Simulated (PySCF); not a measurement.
**Run report: Pd²⁶⁺, atomic calculation**

- system: Pd²⁶⁺, configuration 1s2 2s2 2p6 3s2 3p6 3d2, multiplicity 3.
- method: unrestricted HF, even-tempered 18s12p8d4f3g, spin-free X2C-1e, Gaussian nucleus (PySCF)

**Results in brief**

| quantity | value |
| --- | --- |
| outcome | converged |
| total energy | −4609.2247 hartree |
| ⟨S²⟩ | 2.000 |
| ⟨L²⟩ | 12.00 |
| SCF iterations | 4 |
| hardware | 1 CPU thread, shared host |
| CPU time | 14 s (integrals apart) |

**Remarks**

Radii and densities are those of the two-component orbitals, without the picture-change correction, so the innermost s shells come out slightly too small (about 1 % for 1s near Z = 40, more for heavier atoms).

**The input**
```python
from pyscf import gto, scf, dft, mp, cc
mol = gto.M(atom="Pd 0 0 0", charge=26, spin=2, symmetry="D2h",
            basis=gto.etbs([(0, 18, 3.4, 2.5), (1, 12, 4.4, 2.5), (2, 8, 4.4, 2.5), (3, 4, 15, 2.7), (4, 3, 23, 2.7)]),
            nucmod="G")
mf = scf.UHF(mol).sfx2c1e()
mf.irrep_nelec = {'Ag': (4, 3), 'B1g': (1, 0), 'B1u': (2, 2), 'B2u': (2, 2), 'B3u': (2, 2)}
mf.kernel()
```

The script is an equivalent of what the driver set up; the driver started from orbitals of its own, so the log can be shorter than this script's would be, and it computed the properties (radii, ⟨L²⟩, response) afterwards. It held the occupations shell by shell, which the script's counts by irreducible representation don't always enforce.

**Log (extracts)**
```
damping factor = 0
level_shift factor = 0
DIIS = <class 'pyscf.scf.diis.CDIIS'>
diis_start_cycle = 1
diis_space = 10
diis_damp = 0
SCF conv_tol = 1e-09
SCF conv_tol_grad = None
number electrons alpha = 11  beta = 9
cycle= 1 E= -4609.22462430315  delta_E= -0.0111  |g|= 0.0488  |ddm|= 0.015
cycle= 2 E= -4609.22466780785  delta_E= -4.35e-05  |g|= 0.00323  |ddm|= 0.00109
cycle= 3 E= -4609.22466801349  delta_E= -2.06e-07  |g|= 3.33e-05  |ddm|= 8.36e-05
cycle= 4 E= -4609.2246680135  delta_E= -9.09e-12  |g|= 5.4e-07  |ddm|= 9.93e-07
converged SCF energy = -4609.2246680135  <S^2> = 2.0003955  2S+1 = 3.0002636
```

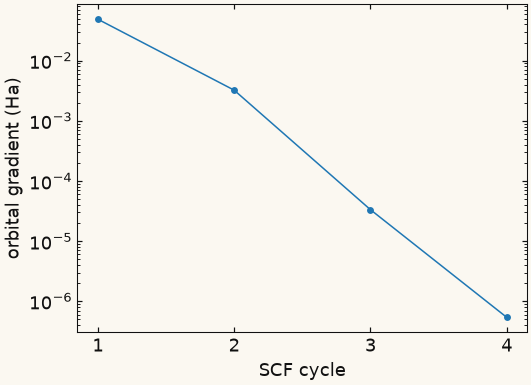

*Convergence: orbital gradient against the SCF cycle.*

The residual falls at every step. It goes from 0.049 to 5.4×10⁻⁷ in 4 steps.

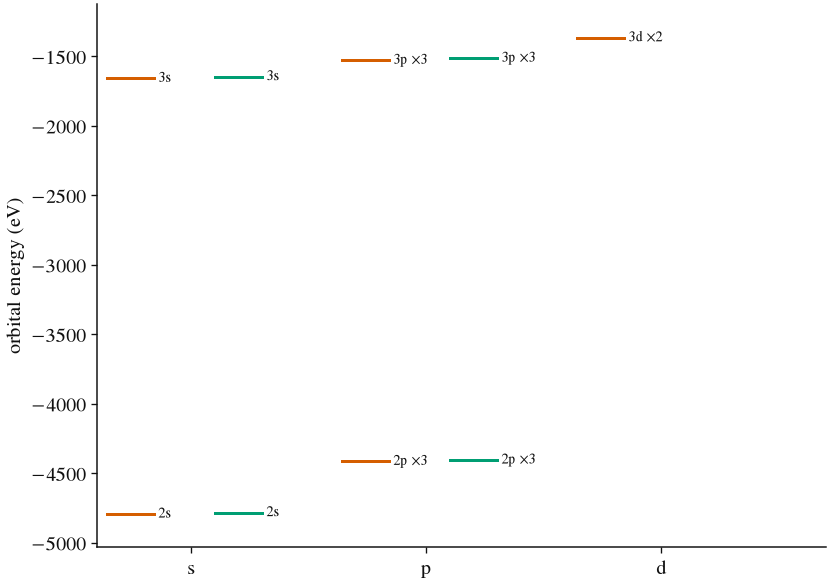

*Orbital energies of the mean field, from the top down to −4792 eV, by angular momentum, α spin at the left of each column and β at the right; ×n counts the orbitals under one label.*

The highest filled orbital is 3d α at −1366 eV, the lowest empty one d α at −1286 eV.

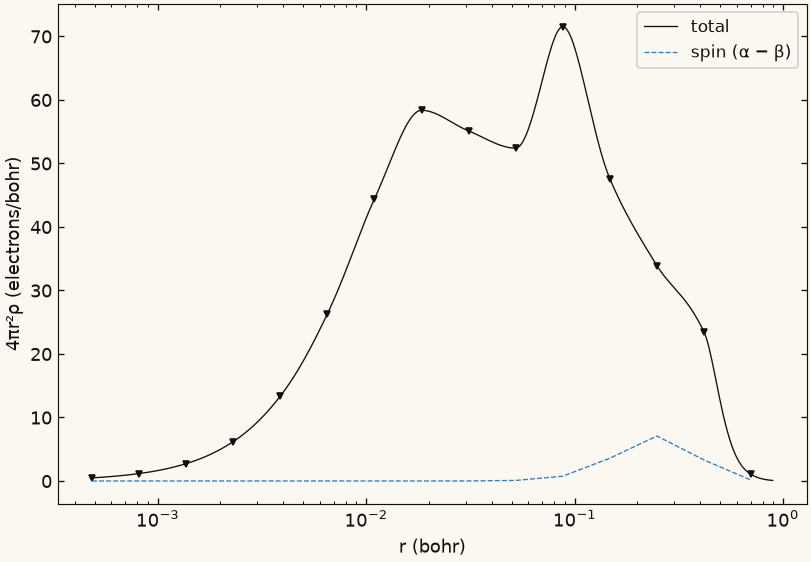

*Spherically averaged radial density 4πr²ρ of the mean field and its spin part; markers are the stored points, which are sparse, and the line is a monotone interpolation between them.*

The largest stored value is 71.5 electrons/bohr at r = 0.088 bohr. Root-mean-square radii of the shells: 1s 0.0365, 2p 0.132, 2s 0.148, 3d 0.331, 3p 0.368, 3s 0.372 bohr.
